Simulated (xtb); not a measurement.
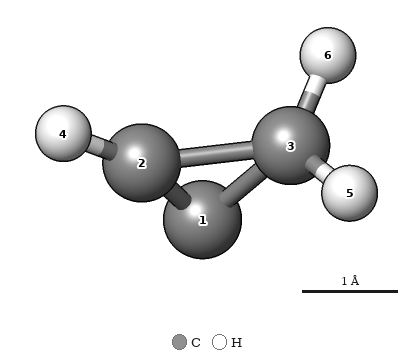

Fig. 1: The structure as given in the input (ball-and-stick view, seen at a tilt; atoms are numbered from 1 in the order of the input). Bond lengths as drawn: C–C 1.28 to 1.58 Å and C–H 1.06 to 1.08 Å.

# Run report: C3H3, energy and gradient calculation

The run: energy and gradient calculation of C3H3, multiplicity 2, SMILES [C]1=CC1. Method and program: GFN-FF (xtb 6.7.1).

The geometry comes from this level: GFN2-xTB.

Input (mol.xyz)
```
6

C      0.69940    -0.88164     0.37074
C     -0.36775    -0.78533    -0.33465
C      0.27883     0.53419     0.24657
H     -1.19336    -1.09784    -0.92247
H     -0.21436     1.03121     1.07306
H      0.79725     1.19941    -0.43324
```

Hardware: 1 thread of Intel Xeon @ 2.90GHz (Ice Lake), 64 GiB of memory available, shared host.

Command:
```bash
xtb --grad --gff --uhf 1 -- mol.xyz > xtb.out 2> xtb.err
```

Output
```
* xtb version 6.7.1
   ID    Z sym.   atoms
    1    6 C      1-3
    2    1 H      4-6

           -------------------------------------------------
          |                Calculation Setup                |
           -------------------------------------------------

          program call               : xtb --grad --gff --uhf 1 -- mol.xyz
          coordinate file            : mol.xyz
          omp threads                :                     1

          ==================== Thresholds ====================
          CN  :   150.00000
          rep :   500.00000
          disp:  2500.00000
          HB1 :   250.00000
          HB2 :   450.00000

          Pauling EN used:
          Z : 1  EN :  2.20
          Z : 6  EN :  2.55
          electric field strengths (au): 0.000

           -------------------------------------------------
          |           Force Field Initialization            |
           -------------------------------------------------

          distances ...
          ----------------------------------------
          generating topology and atomic info file ...
          pair mat ...
          computing topology distances matrix with Floyd-Warshall algo ...
          making topology EEQ charges ...
          #fragments for EEQ constrain: 1
          ----------------------------------------
          generating topology and atomic info file ...
          pair mat ...
          computing topology distances matrix with Floyd-Warshall algo ...
          making topology EEQ charges ...
          #fragments for EEQ constrain: 1
          rings ...
          # BATM   4
          # H in HB   1

  atom   neighbors  erfCN metchar sp-hybrid imet pi  qest     coordinates
    1  C       2    1.92   0.00        -2    0    1  -0.230    1.321674   -1.666058    0.700597
    2  C       3    2.78   0.00         2    0    1   0.029   -0.694947   -1.484059   -0.632397
    3  C       4    3.48   0.00         3    0    0   0.020    0.526912    1.009473    0.465950
    4  H       1    0.98   0.00         0    0    0   0.063   -2.255124   -2.074617   -1.743216
    5  H       1    0.97   0.00         0    0    0   0.059   -0.405082    1.948704    2.027790
    6  H       1    0.97   0.00         0    0    0   0.059    1.506584    2.266556   -0.818705

          #atoms :   6
          #bonds :   6
          #angl  :   10
          #tors  :   9
          #nmol  :   1
          #optfrag :   1
           -------------------------------------------------
          |                   G F N - F F                   |
          |          A general generic force-field          |
          |                  Version 1.0.3                  |
           -------------------------------------------------
          Number of HB bonds (bound hydrogen)     6
          Number of HB bonds (unbound hydrogen)   0
          Number of XB bonds                      0

 E+G (total)                   0 d,  0 h,  0 min,  0.000 sec
 distance/D3 list               ...        0 min,  0.000 sec (  0.843%)
 non bonded repulsion           ...        0 min,  0.000 sec ( 23.673%)
 dCN                            ...        0 min,  0.000 sec (  2.568%)
 EEQ energy and q               ...        0 min,  0.000 sec (  9.402%)
 D3                             ...        0 min,  0.000 sec ( 11.923%)
 EEQ gradient                   ...        0 min,  0.000 sec (  2.907%)
 bonds                          ...        0 min,  0.000 sec (  9.141%)
 bend and torsion               ...        0 min,  0.000 sec ( 14.835%)
 bonded ATM                     ...        0 min,  0.000 sec (  3.531%)
 HB/XB (incl list setup)        ...        0 min,  0.000 sec ( 11.513%)

         :::::::::::::::::::::::::::::::::::::::::::::::::::::
         ::                     SUMMARY                     ::
         :::::::::::::::::::::::::::::::::::::::::::::::::::::
         :: total energy              -1.001303961662 Eh    ::
         :: gradient norm              0.107097948826 Eh/a0 ::
         ::.................................................::
         :: bond energy               -1.134484410951 Eh    ::
         :: angle energy               0.103833562406 Eh    ::
         :: torsion energy             0.007057234136 Eh    ::
         :: repulsion energy           0.045079243789 Eh    ::
         :: electrostat energy        -0.021205602430 Eh    ::
         :: dispersion energy         -0.001584262805 Eh    ::
         :: HB energy                  0.000000000000 Eh    ::
         :: XB energy                  0.000000000000 Eh    ::
         :: bonded atm energy          0.000000274194 Eh    ::
         :: external energy            0.000000000000 Eh    ::
         :: add. restraining           0.000000000000 Eh    ::
         :: total charge              -0.000000000000 e     ::
         :::::::::::::::::::::::::::::::::::::::::::::::::::::

           -------------------------------------------------
          |                Property Printout                |
           -------------------------------------------------

molecular dipole:
                 x           y           z       tot (Debye)
 q only:       -0.377       0.454      -0.202       1.586

           -------------------------------------------------
          | TOTAL ENERGY               -1.001303961662 Eh   |
          | GRADIENT NORM               0.107097948826 Eh/α |
           -------------------------------------------------
########################################################################
[WARNING] Runtime exception occurred
-1- gfnff_setup: Could not read topology file.
########################################################################

------------------------------------------------------------------------
------------------------------------------------------------------------
 total:
 *  cpu-time:     0 d,  0 h,  0 min,  0.002 sec
 * ratio c/w:     0.999 speedup
 SCF:
 *  cpu-time:     0 d,  0 h,  0 min,  0.000 sec
 * ratio c/w:     0.997 speedup
```

Standard error
```
normal termination of xtb
```

Summary

| quantity | value |
| --- | --- |
| outcome | converged |
| total energy | −1.001304 hartree |
| dispersion energy | −0.001584 hartree |
| largest force | 4.098 eV/Å |
| dipole moment | 1.59 D |
| peak memory | 0.069 GiB |
